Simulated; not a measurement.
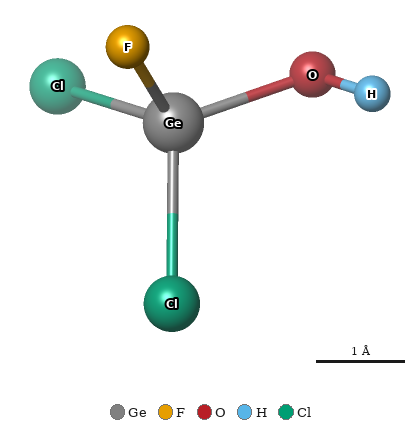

**Figure 1.** The starting structure (ball-and-stick view, seen at a tilt). Sticks mark near contacts. Bond lengths as drawn: Cl–Ge 2.13 to 2.14 Å, F–Ge 1.73 Å, Ge–O 1.75 Å and H–O 0.97 Å.

## Molecular dynamics of GeHCl2OF (part 1 of 3)

System: GeHCl2OF.
Method: RKS B3LYP-D4/def2-SVP.

It belongs to a series of runs on one base structure; here: dynamics from the start.

The input:
```yaml
crystal:
  periodic: [false, false, false]
  atoms:
    - { symbol: Ge, position_ang: [-0.031829, -0.030036, -0.08428] }
    - { symbol: F, position_ang: [0.022661, -0.063614, 1.64381] }
    - { symbol: O, position_ang: [1.600662, -0.019252, -0.718186] }
    - { symbol: H, position_ang: [2.082425, -0.841971, -0.544676] }
    - { symbol: Cl, position_ang: [-0.979509, 1.768922, -0.703451] }
    - { symbol: Cl, position_ang: [-1.13101, -1.766149, -0.687317] }
basis:
  gaussian: { orbitals: def2-SVP }
hamiltonian:
  xc: b3lyp
  dispersion: d4
md:
  timestep: 0.25
  n_steps: 100
  ensemble: nve
  temperature: 300.0
  initial_velocities: maxwell_boltzmann
  seed: 771582
```

Run on 2 threads of Arm Neoverse V2, 24 GiB of memory available, shared host.

Run as:
```bash
dft run input.yaml --threads 2 --pin off --max-ram 3072MiB --backend cpu --events-out ev --progress --plain --runs-dir out
```

What the program printed:
```
Engine: dft, aarch64-unknown-linux-gnu
Functional definition: B3LYP
  parameter a0 = 0.2
  parameter ax = 0.72
  parameter ac = 0.81
  exchange = (1 - a0 - ax)*slater_x + ax*b88_x + a0*exact_x
  correlation = (1 - ac)*vwn_rpa_c + ac*lyp_c
1003 factors; integrals over basis functions are off by at most 3.8e-4 eV
mean field evaluation 1: about -86324.3689 eV, gradient 6.2e1 eV
mean field evaluation 2: about -86306.2261 eV, gradient 1.2e2 eV
mean field evaluation 4: about -86330.6638 eV, gradient 6.5e0 eV
mean field evaluation 8: about -86330.7528 eV, gradient 4.3e-1 eV
mean field evaluation 16: about -86330.7532 eV, gradient 1.6e-5 eV
mean field -86330.75318525 eV, -3172.5966624718 hartree, gradient 1.5e-5 eV, S^2 0.000000; 0 other end points of the search recorded, 0 dependent functions left out
the calculation of the forces begins
reference -86330.75339673 eV, -3172.5966702434 hartree; 42, 42 occupied and 59, 59 virtual orbitals, 1003 factors
md step     0: t =     0.00 fs  T =   300.0 K  F+E_penalty+E_count = -86331.05346243 eV  E_kin = 0.155112 eV  conserved = -86330.89835043 eV  (29 SCF iters)
these checks for a lower state are left out or cut short: starts, cluster_reference, orbital_swaps, neighbouring_geometries, increment
1003 factors; integrals over basis functions are off by at most 3.8e-4 eV
mean field -86330.75297447 eV, -3172.5966547255 hartree, gradient 1.2e-5 eV, S^2 0.000000; 0 other end points of the search recorded, 0 dependent functions left out
the calculation of the forces begins
reference -86330.75318598 eV, -3172.5966624985 hartree; 42, 42 occupied and 59, 59 virtual orbitals, 1003 factors
md step     1: t =     0.25 fs  T =   299.7 K  F+E_penalty+E_count = -86331.05331207 eV  E_kin = 0.154962 eV  conserved = -86330.89834987 eV  (24 SCF iters)
[... from here on the SCF iterations and repeated set-up lines of each step are left out, up to the last step ...]
md step     2: t =     0.50 fs  T =   299.0 K  F+E_penalty+E_count = -86331.05291843 eV  E_kin = 0.154570 eV  conserved = -86330.89834828 eV  (24 SCF iters)
md step     3: t =     0.75 fs  T =   297.8 K  F+E_penalty+E_count = -86331.05230767 eV  E_kin = 0.153962 eV  conserved = -86330.89834588 eV  (24 SCF iters)
md step     4: t =     1.00 fs  T =   296.3 K  F+E_penalty+E_count = -86331.05151878 eV  E_kin = 0.153176 eV  conserved = -86330.89834299 eV  (25 SCF iters)
md step     5: t =     1.25 fs  T =   294.5 K  F+E_penalty+E_count = -86331.05059861 eV  E_kin = 0.152259 eV  conserved = -86330.89833995 eV  (24 SCF iters)
md step     6: t =     1.50 fs  T =   292.5 K  F+E_penalty+E_count = -86331.04959626 eV  E_kin = 0.151259 eV  conserved = -86330.89833712 eV  (24 SCF iters)
md step     7: t =     1.75 fs  T =   290.5 K  F+E_penalty+E_count = -86331.04855709 eV  E_kin = 0.150222 eV  conserved = -86330.89833461 eV  (24 SCF iters)
md step     8: t =     2.00 fs  T =   288.5 K  F+E_penalty+E_count = -86331.04751858 eV  E_kin = 0.149185 eV  conserved = -86330.89833312 eV  (24 SCF iters)
md step     9: t =     2.25 fs  T =   286.6 K  F+E_penalty+E_count = -86331.04650485 eV  E_kin = 0.148172 eV  conserved = -86330.89833256 eV  (24 SCF iters)
md step    10: t =     2.50 fs  T =   284.7 K  F+E_penalty+E_count = -86331.04552514 eV  E_kin = 0.147192 eV  conserved = -86330.89833299 eV  (24 SCF iters)
md step    11: t =     2.75 fs  T =   282.8 K  F+E_penalty+E_count = -86331.04457266 eV  E_kin = 0.146238 eV  conserved = -86330.89833436 eV  (24 SCF iters)
md step    12: t =     3.00 fs  T =   281.0 K  F+E_penalty+E_count = -86331.04362563 eV  E_kin = 0.145289 eV  conserved = -86330.89833649 eV  (24 SCF iters)
md step    13: t =     3.25 fs  T =   279.1 K  F+E_penalty+E_count = -86331.04264993 eV  E_kin = 0.144311 eV  conserved = -86330.89833913 eV  (24 SCF iters)
md step    14: t =     3.50 fs  T =   277.1 K  F+E_penalty+E_count = -86331.04160331 eV  E_kin = 0.143261 eV  conserved = -86330.89834196 eV  (24 SCF iters)
md step    15: t =     3.75 fs  T =   274.8 K  F+E_penalty+E_count = -86331.04044062 eV  E_kin = 0.142096 eV  conserved = -86330.89834460 eV  (24 SCF iters)
md step    16: t =     4.00 fs  T =   272.3 K  F+E_penalty+E_count = -86331.03911957 eV  E_kin = 0.140773 eV  conserved = -86330.89834671 eV  (24 SCF iters)
md step    17: t =     4.25 fs  T =   269.3 K  F+E_penalty+E_count = -86331.03760643 eV  E_kin = 0.139258 eV  conserved = -86330.89834797 eV  (24 SCF iters)
md step    18: t =     4.50 fs  T =   266.0 K  F+E_penalty+E_count = -86331.03588091 eV  E_kin = 0.137533 eV  conserved = -86330.89834817 eV  (24 SCF iters)
md step    19: t =     4.75 fs  T =   262.2 K  F+E_penalty+E_count = -86331.03393961 eV  E_kin = 0.135592 eV  conserved = -86330.89834722 eV  (24 SCF iters)
md step    20: t =     5.00 fs  T =   258.1 K  F+E_penalty+E_count = -86331.03179745 eV  E_kin = 0.133452 eV  conserved = -86330.89834517 eV  (24 SCF iters)
md step    21: t =     5.25 fs  T =   253.6 K  F+E_penalty+E_count = -86331.02948675 eV  E_kin = 0.131145 eV  conserved = -86330.89834222 eV  (24 SCF iters)
md step    22: t =     5.50 fs  T =   248.9 K  F+E_penalty+E_count = -86331.02705406 eV  E_kin = 0.128715 eV  conserved = -86330.89833882 eV  (24 SCF iters)
md step    23: t =     5.75 fs  T =   244.1 K  F+E_penalty+E_count = -86331.02455439 eV  E_kin = 0.126219 eV  conserved = -86330.89833520 eV  (28 SCF iters)
md step    24: t =     6.00 fs  T =   239.3 K  F+E_penalty+E_count = -86331.02204501 eV  E_kin = 0.123713 eV  conserved = -86330.89833191 eV  (24 SCF iters)
md step    25: t =     6.25 fs  T =   234.5 K  F+E_penalty+E_count = -86331.01957785 eV  E_kin = 0.121248 eV  conserved = -86330.89832939 eV  (24 SCF iters)
md step    26: t =     6.50 fs  T =   229.9 K  F+E_penalty+E_count = -86331.01719286 eV  E_kin = 0.118865 eV  conserved = -86330.89832793 eV  (24 SCF iters)
md step    27: t =     6.75 fs  T =   225.5 K  F+E_penalty+E_count = -86331.01491306 eV  E_kin = 0.116585 eV  conserved = -86330.89832772 eV  (24 SCF iters)
md step    28: t =     7.00 fs  T =   221.3 K  F+E_penalty+E_count = -86331.01274208 eV  E_kin = 0.114413 eV  conserved = -86330.89832887 eV  (24 SCF iters)
md step    29: t =     7.25 fs  T =   217.3 K  F+E_penalty+E_count = -86331.01066393 eV  E_kin = 0.112333 eV  conserved = -86330.89833091 eV  (24 SCF iters)
md step    30: t =     7.50 fs  T =   213.4 K  F+E_penalty+E_count = -86331.00864690 eV  E_kin = 0.110313 eV  conserved = -86330.89833362 eV  (24 SCF iters)
md step    31: t =     7.75 fs  T =   209.5 K  F+E_penalty+E_count = -86331.00664846 eV  E_kin = 0.108312 eV  conserved = -86330.89833658 eV  (24 SCF iters)
md step    32: t =     8.00 fs  T =   205.6 K  F+E_penalty+E_count = -86331.00462221 eV  E_kin = 0.106283 eV  conserved = -86330.89833933 eV  (24 SCF iters)
md step    33: t =     8.25 fs  T =   201.5 K  F+E_penalty+E_count = -86331.00252507 eV  E_kin = 0.104184 eV  conserved = -86330.89834145 eV  (24 SCF iters)
md step    34: t =     8.50 fs  T =   197.2 K  F+E_penalty+E_count = -86331.00032367 eV  E_kin = 0.101981 eV  conserved = -86330.89834255 eV  (24 SCF iters)
md step    35: t =     8.75 fs  T =   192.7 K  F+E_penalty+E_count = -86330.99799962 eV  E_kin = 0.099657 eV  conserved = -86330.89834264 eV  (24 SCF iters)
md step    36: t =     9.00 fs  T =   188.0 K  F+E_penalty+E_count = -86330.99555165 eV  E_kin = 0.097210 eV  conserved = -86330.89834161 eV  (24 SCF iters)
md step    37: t =     9.25 fs  T =   183.1 K  F+E_penalty+E_count = -86330.99299634 eV  E_kin = 0.094657 eV  conserved = -86330.89833959 eV  (24 SCF iters)
md step    38: t =     9.50 fs  T =   178.0 K  F+E_penalty+E_count = -86330.99036597 eV  E_kin = 0.092029 eV  conserved = -86330.89833682 eV  (24 SCF iters)
md step    39: t =     9.75 fs  T =   172.9 K  F+E_penalty+E_count = -86330.98770478 eV  E_kin = 0.089371 eV  conserved = -86330.89833364 eV  (24 SCF iters)
md step    40: t =    10.00 fs  T =   167.7 K  F+E_penalty+E_count = -86330.98506394 eV  E_kin = 0.086733 eV  conserved = -86330.89833066 eV  (21 SCF iters)
md step    41: t =    10.25 fs  T =   162.8 K  F+E_penalty+E_count = -86330.98249488 eV  E_kin = 0.084167 eV  conserved = -86330.89832776 eV  (21 SCF iters)
md step    42: t =    10.50 fs  T =   158.1 K  F+E_penalty+E_count = -86330.98004497 eV  E_kin = 0.081719 eV  conserved = -86330.89832547 eV  (21 SCF iters)
md step    43: t =    10.75 fs  T =   153.6 K  F+E_penalty+E_count = -86330.97775160 eV  E_kin = 0.079428 eV  conserved = -86330.89832403 eV  (21 SCF iters)
md step    44: t =    11.00 fs  T =   149.5 K  F+E_penalty+E_count = -86330.97563851 eV  E_kin = 0.077315 eV  conserved = -86330.89832358 eV  (21 SCF iters)
md step    45: t =    11.25 fs  T =   145.8 K  F+E_penalty+E_count = -86330.97371345 eV  E_kin = 0.075389 eV  conserved = -86330.89832398 eV  (21 SCF iters)
md step    46: t =    11.50 fs  T =   142.4 K  F+E_penalty+E_count = -86330.97196828 eV  E_kin = 0.073643 eV  conserved = -86330.89832548 eV  (21 SCF iters)
md step    47: t =    11.75 fs  T =   139.4 K  F+E_penalty+E_count = -86330.97037934 eV  E_kin = 0.072052 eV  conserved = -86330.89832775 eV  (21 SCF iters)
md step    48: t =    12.00 fs  T =   136.5 K  F+E_penalty+E_count = -86330.96891111 eV  E_kin = 0.070581 eV  conserved = -86330.89833049 eV  (28 SCF iters)
md step    49: t =    12.25 fs  T =   133.8 K  F+E_penalty+E_count = -86330.96752047 eV  E_kin = 0.069187 eV  conserved = -86330.89833337 eV  (21 SCF iters)
md step    50: t =    12.50 fs  T =   131.2 K  F+E_penalty+E_count = -86330.96616210 eV  E_kin = 0.067826 eV  conserved = -86330.89833604 eV  (21 SCF iters)
md step    51: t =    12.75 fs  T =   128.5 K  F+E_penalty+E_count = -86330.96479427 eV  E_kin = 0.066456 eV  conserved = -86330.89833813 eV  (21 SCF iters)
md step    52: t =    13.00 fs  T =   125.8 K  F+E_penalty+E_count = -86330.96338438 eV  E_kin = 0.065045 eV  conserved = -86330.89833937 eV  (21 SCF iters)
md step    53: t =    13.25 fs  T =   123.0 K  F+E_penalty+E_count = -86330.96191359 eV  E_kin = 0.063574 eV  conserved = -86330.89833952 eV  (24 SCF iters)
md step    54: t =    13.50 fs  T =   120.0 K  F+E_penalty+E_count = -86330.96037982 eV  E_kin = 0.062041 eV  conserved = -86330.89833856 eV  (21 SCF iters)
md step    55: t =    13.75 fs  T =   116.9 K  F+E_penalty+E_count = -86330.95879872 eV  E_kin = 0.060462 eV  conserved = -86330.89833659 eV  (21 SCF iters)
md step    56: t =    14.00 fs  T =   113.9 K  F+E_penalty+E_count = -86330.95720220 eV  E_kin = 0.058868 eV  conserved = -86330.89833383 eV  (21 SCF iters)
md step    57: t =    14.25 fs  T =   110.8 K  F+E_penalty+E_count = -86330.95563472 eV  E_kin = 0.057304 eV  conserved = -86330.89833062 eV  (21 SCF iters)
md step    58: t =    14.50 fs  T =   108.0 K  F+E_penalty+E_count = -86330.95414756 eV  E_kin = 0.055820 eV  conserved = -86330.89832741 eV  (21 SCF iters)
md step    59: t =    14.75 fs  T =   105.3 K  F+E_penalty+E_count = -86330.95279197 eV  E_kin = 0.054467 eV  conserved = -86330.89832466 eV  (21 SCF iters)
md step    60: t =    15.00 fs  T =   103.1 K  F+E_penalty+E_count = -86330.95161201 eV  E_kin = 0.053289 eV  conserved = -86330.89832275 eV  (21 SCF iters)
md step    61: t =    15.25 fs  T =   101.2 K  F+E_penalty+E_count = -86330.95063832 eV  E_kin = 0.052316 eV  conserved = -86330.89832197 eV  (21 SCF iters)
md step    62: t =    15.50 fs  T =    99.7 K  F+E_penalty+E_count = -86330.94988363 eV  E_kin = 0.051561 eV  conserved = -86330.89832245 eV  (21 SCF iters)
md step    63: t =    15.75 fs  T =    98.7 K  F+E_penalty+E_count = -86330.94934093 eV  E_kin = 0.051017 eV  conserved = -86330.89832413 eV  (21 SCF iters)
md step    64: t =    16.00 fs  T =    98.0 K  F+E_penalty+E_count = -86330.94898441 eV  E_kin = 0.050658 eV  conserved = -86330.89832677 eV  (21 SCF iters)
md step    65: t =    16.25 fs  T =    97.6 K  F+E_penalty+E_count = -86330.94877317 eV  E_kin = 0.050443 eV  conserved = -86330.89832999 eV  (21 SCF iters)
md step    66: t =    16.50 fs  T =    97.3 K  F+E_penalty+E_count = -86330.94865702 eV  E_kin = 0.050324 eV  conserved = -86330.89833337 eV  (21 SCF iters)
md step    67: t =    16.75 fs  T =    97.2 K  F+E_penalty+E_count = -86330.94858338 eV  E_kin = 0.050247 eV  conserved = -86330.89833644 eV  (21 SCF iters)
md step    68: t =    17.00 fs  T =    97.0 K  F+E_penalty+E_count = -86330.94850445 eV  E_kin = 0.050166 eV  conserved = -86330.89833883 eV  (21 SCF iters)
md step    69: t =    17.25 fs  T =    96.8 K  F+E_penalty+E_count = -86330.94838328 eV  E_kin = 0.050043 eV  conserved = -86330.89834025 eV  (21 SCF iters)
md step    70: t =    17.50 fs  T =    96.4 K  F+E_penalty+E_count = -86330.94819826 eV  E_kin = 0.049858 eV  conserved = -86330.89834056 eV  (21 SCF iters)
md step    71: t =    17.75 fs  T =    95.9 K  F+E_penalty+E_count = -86330.94794547 eV  E_kin = 0.049606 eV  conserved = -86330.89833996 eV  (21 SCF iters)
md step    72: t =    18.00 fs  T =    95.3 K  F+E_penalty+E_count = -86330.94763773 eV  E_kin = 0.049300 eV  conserved = -86330.89833810 eV  (21 SCF iters)
md step    73: t =    18.25 fs  T =    94.7 K  F+E_penalty+E_count = -86330.94730378 eV  E_kin = 0.048968 eV  conserved = -86330.89833569 eV  (21 SCF iters)
md step    74: t =    18.50 fs  T =    94.1 K  F+E_penalty+E_count = -86330.94698276 eV  E_kin = 0.048650 eV  conserved = -86330.89833292 eV  (21 SCF iters)
md step    75: t =    18.75 fs  T =    93.6 K  F+E_penalty+E_count = -86330.94671958 eV  E_kin = 0.048389 eV  conserved = -86330.89833015 eV  (28 SCF iters)
md step    76: t =    19.00 fs  T =    93.3 K  F+E_penalty+E_count = -86330.94655906 eV  E_kin = 0.048231 eV  conserved = -86330.89832763 eV  (21 SCF iters)
md step    77: t =    19.25 fs  T =    93.3 K  F+E_penalty+E_count = -86330.94654071 eV  E_kin = 0.048215 eV  conserved = -86330.89832585 eV  (21 SCF iters)
md step    78: t =    19.50 fs  T =    93.5 K  F+E_penalty+E_count = -86330.94669346 eV  E_kin = 0.048369 eV  conserved = -86330.89832493 eV  (21 SCF iters)
md step    79: t =    19.75 fs  T =    94.2 K  F+E_penalty+E_count = -86330.94703250 eV  E_kin = 0.048708 eV  conserved = -86330.89832500 eV  (21 SCF iters)
md step    80: t =    20.00 fs  T =    95.2 K  F+E_penalty+E_count = -86330.94755730 eV  E_kin = 0.049231 eV  conserved = -86330.89832606 eV  (21 SCF iters)
md step    81: t =    20.25 fs  T =    96.6 K  F+E_penalty+E_count = -86330.94825142 eV  E_kin = 0.049923 eV  conserved = -86330.89832802 eV  (21 SCF iters)
md step    82: t =    20.50 fs  T =    98.2 K  F+E_penalty+E_count = -86330.94908412 eV  E_kin = 0.050753 eV  conserved = -86330.89833068 eV  (21 SCF iters)
md step    83: t =    20.75 fs  T =   100.0 K  F+E_penalty+E_count = -86330.95001354 eV  E_kin = 0.051680 eV  conserved = -86330.89833375 eV  (21 SCF iters)
md step    84: t =    21.00 fs  T =   101.8 K  F+E_penalty+E_count = -86330.95099128 eV  E_kin = 0.052654 eV  conserved = -86330.89833691 eV  (21 SCF iters)
md step    85: t =    21.25 fs  T =   103.7 K  F+E_penalty+E_count = -86330.95196777 eV  E_kin = 0.053628 eV  conserved = -86330.89833978 eV  (21 SCF iters)
md step    86: t =    21.50 fs  T =   105.5 K  F+E_penalty+E_count = -86330.95289805 eV  E_kin = 0.054556 eV  conserved = -86330.89834205 eV  (24 SCF iters)
md step    87: t =    21.75 fs  T =   107.2 K  F+E_penalty+E_count = -86330.95374703 eV  E_kin = 0.055404 eV  conserved = -86330.89834336 eV  (24 SCF iters)
md step    88: t =    22.00 fs  T =   108.6 K  F+E_penalty+E_count = -86330.95449406 eV  E_kin = 0.056150 eV  conserved = -86330.89834360 eV  (24 SCF iters)
md step    89: t =    22.25 fs  T =   109.8 K  F+E_penalty+E_count = -86330.95513559 eV  E_kin = 0.056793 eV  conserved = -86330.89834271 eV  (24 SCF iters)
md step    90: t =    22.50 fs  T =   110.9 K  F+E_penalty+E_count = -86330.95568590 eV  E_kin = 0.057345 eV  conserved = -86330.89834080 eV  (24 SCF iters)
md step    91: t =    22.75 fs  T =   111.9 K  F+E_penalty+E_count = -86330.95617545 eV  E_kin = 0.057837 eV  conserved = -86330.89833815 eV  (21 SCF iters)
md step    92: t =    23.00 fs  T =   112.8 K  F+E_penalty+E_count = -86330.95664693 eV  E_kin = 0.058312 eV  conserved = -86330.89833508 eV  (21 SCF iters)
md step    93: t =    23.25 fs  T =   113.8 K  F+E_penalty+E_count = -86330.95714961 eV  E_kin = 0.058818 eV  conserved = -86330.89833202 eV  (21 SCF iters)
md step    94: t =    23.50 fs  T =   114.9 K  F+E_penalty+E_count = -86330.95773245 eV  E_kin = 0.059403 eV  conserved = -86330.89832942 eV  (21 SCF iters)
md step    95: t =    23.75 fs  T =   116.3 K  F+E_penalty+E_count = -86330.95843722 eV  E_kin = 0.060109 eV  conserved = -86330.89832783 eV  (21 SCF iters)
md step    96: t =    24.00 fs  T =   117.9 K  F+E_penalty+E_count = -86330.95929177 eV  E_kin = 0.060965 eV  conserved = -86330.89832719 eV  (21 SCF iters)
md step    97: t =    24.25 fs  T =   119.9 K  F+E_penalty+E_count = -86330.96030677 eV  E_kin = 0.061979 eV  conserved = -86330.89832777 eV  (21 SCF iters)
md step    98: t =    24.50 fs  T =   122.1 K  F+E_penalty+E_count = -86330.96147333 eV  E_kin = 0.063144 eV  conserved = -86330.89832952 eV  (21 SCF iters)
md step    99: t =    24.75 fs  T =   124.6 K  F+E_penalty+E_count = -86330.96276423 eV  E_kin = 0.064432 eV  conserved = -86330.89833218 eV  (21 SCF iters)
these checks for a lower state are left out or cut short: starts, cluster_reference, orbital_swaps, neighbouring_geometries, increment
1003 factors; integrals over basis functions are off by at most 3.8e-4 eV
mean field -86330.66072928 eV, -3172.5932647773 hartree, gradient 7.0e-5 eV, S^2 0.000000; 0 other end points of the search recorded, 0 dependent functions left out
the calculation of the forces begins
reference -86330.66093976 eV, -3172.5932725125 hartree; 42, 42 occupied and 59, 59 virtual orbitals, 1003 factors
1003 factors; integrals over basis functions are off by at most 3.8e-4 eV
mean field -86330.66072928 eV, -3172.5932647773 hartree, gradient 7.0e-5 eV, S^2 0.000000; 1 other end points of the search recorded, 0 dependent functions left out
the calculation of the forces begins
reference -86330.66093976 eV, -3172.5932725125 hartree; 42, 42 occupied and 59, 59 virtual orbitals, 1003 factors
md step   100: t =    25.00 fs  T =   127.3 K  F+E_penalty+E_count = -86330.96413766 eV  E_kin = 0.065802 eV  conserved = -86330.89833540 eV  (28 SCF iters)
```

Time and hardware: the B3LYP-D4/def2-SVP dynamics run behind this (6 atoms in its input) took 3.4 min (wall time) on 2 threads of Arm Neoverse V2. The machine was shared, so the time is rough. The program was a development build.
